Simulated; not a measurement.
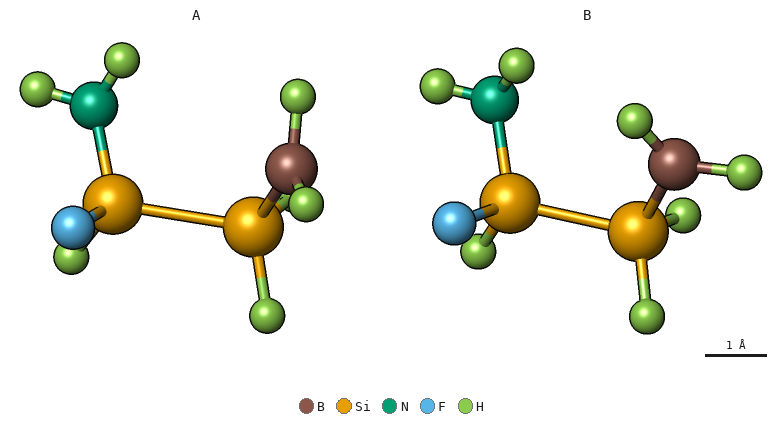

Two geometries of BSi₂NH₇F, drawn at one scale. One is the start of a relaxation, the other its converged end. The picture is a ball-and-stick view, seen at a tilt.

Level of theory: RHF/cc-pVDZ. Set-up: no spin polarisation; force threshold 0.02 eV/Å; at most 50 steps.

Q: Which geometry has the lower energy?

A: Structure A is the relaxed one. The run was meant to prepare an end point of a later path (hydrogen shift) calculation, from a guessed geometry; whether the relaxed structure still is that end point isn't judged here. The energy falls by 17.8 kcal/mol in 26 accepted moves (29 points after the start). Largest force component: 2.7 eV/Å at the start, 0.016 eV/Å at the end. The line search rejected the trial steps at points 7, 10, 17 of the run, counted from 0. The forces were under the threshold at step 21 (counted from 0), but the run went on from there. An H atom moves most after the best rigid fit: 1.24 Å. By element the largest moves are H 1.24 Å, F 0.23 Å, B 0.22 Å, N 0.19 Å, Si 0.14 Å. Some distances before and after: Si–Si 2.210 → 2.370 Å, B–Si 1.942 → 2.041 Å, B–H 1.115 → 1.201 Å, H–N 1.068 → 1.003 Å. Bond angles that change, for instance: Si–N–H 107.9° → 120.3°, Si–N–H 112.9° → 119.5°, N–Si–F 106.2° → 112.3°. Among other motions, groups turn about B–Si by about 75°. The run took 64 s on 2 threads of Intel(R) Xeon(R) CPU @ 2.60GHz (Ice Lake) (shared host), peak memory 0.28 GiB.

Limits of the set-up: Hartree-Fock leaves out electron correlation.
